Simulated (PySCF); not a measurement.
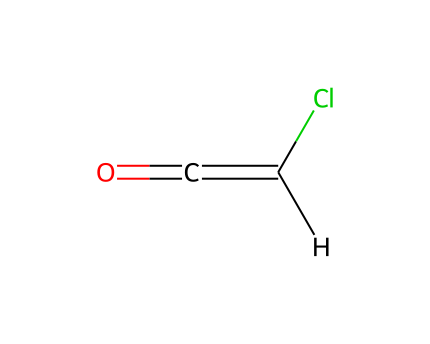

The geometry was computed by an optimisation with GFN2-xTB. No frequency run is at hand to confirm it as a minimum. Level of theory: PBE0/def2-SVPD, gas phase (PySCF 2.14.0). Excitations: vertical, linear response.

**Give the dipole moment at this level.**

1.32 D.

**Estimate the LUMO energy (Kohn–Sham orbital).**

−2.33 eV.

**Estimate the HOMO energy (Kohn–Sham orbital).**

−7.17 eV.

**Give the brightest of the 8 lowest singlets at this level.**

7.42 eV.

Time and hardware: the TDDFT PBE0/def2-SVPD run behind this (5 atoms in its input) needed 4.2 s of wall time on one thread (processor not recorded).
